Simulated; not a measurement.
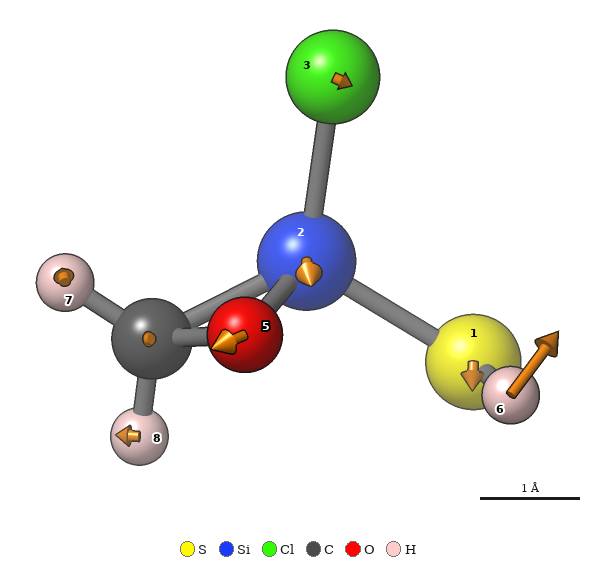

A relaxation of CH3ClOSSi. The starting structure is drawn; orange arrows show the displacements, at their true length. The two geometries are superimposed by the best rigid fit.

A ball-and-stick model, seen face on.

The run prepares the start of a later molecular dynamics calculation, from a guessed geometry.

The calculation used RKS LDA/STO-3G.

Input
```yaml
crystal:
  periodic: [false, false, false]
  atoms:
    - { symbol: S, position_ang: [-1.0691, 1.3367, 1.3987] }
    - { symbol: Si, position_ang: [0.2685, -0.0095, 0.6317] }
    - { symbol: Cl, position_ang: [2.1722, 0.275, 1.143] }
    - { symbol: C, position_ang: [-0.0872, -1.0715, -0.7761] }
    - { symbol: O, position_ang: [0.279, 0.2388, -1.0255] }
    - { symbol: H, position_ang: [-0.8459, 2.3554, 0.4892] }
    - { symbol: H, position_ang: [0.5444, -1.8899, -0.9952] }
    - { symbol: H, position_ang: [-1.1698, -1.292, -0.9216] }
basis:
  gaussian: { orbitals: STO-3G }
hamiltonian:
  xc: lda
relax:
  f_tol: 0.02
  max_steps: 40
```

Command:
```bash
dft run input.yaml --threads 1 --pin off --max-ram 2048MiB --backend cpu --events-out ev --progress --plain --runs-dir out
```

Q: Which element moves most?

A: Hydrogen: up to 0.90 Å, against 0.47 Å for silicon.

Q: Describe the change and its energy.

A: The largest move after the best rigid fit is that of H6, 0.90 Å. By element the largest moves are H 0.90 Å, Si 0.47 Å, O 0.46 Å, S 0.33 Å, Cl 0.23 Å, C 0.14 Å. Some distances before and after: C4–O5 1.383 → 1.518 Å, Si2–Cl3 1.992 → 2.106 Å, S1–Si2 2.047 → 2.100 Å, C4–H7 1.057 → 1.108 Å. Among the angles between lasting bonds that change: S1–Si2–O5 106.1° → 122.4°, Cl3–Si2–O5 103.1° → 113.9°, Si2–C4–H8 114.3° → 122.7°. Over 13 accepted moves (15 points after the start) the energy falls by 0.892 eV. The largest force component goes from 3.3 to 0.013 eV/Å. The line search rejected the trial steps at points 3, 10 of the run, counted from 0. The run took 34 s on 1 thread of Arm Neoverse V2, on a shared host, peak memory 0.17 GiB.

Limits of the set-up: STO-3G is a minimal basis, so the numbers are rough.
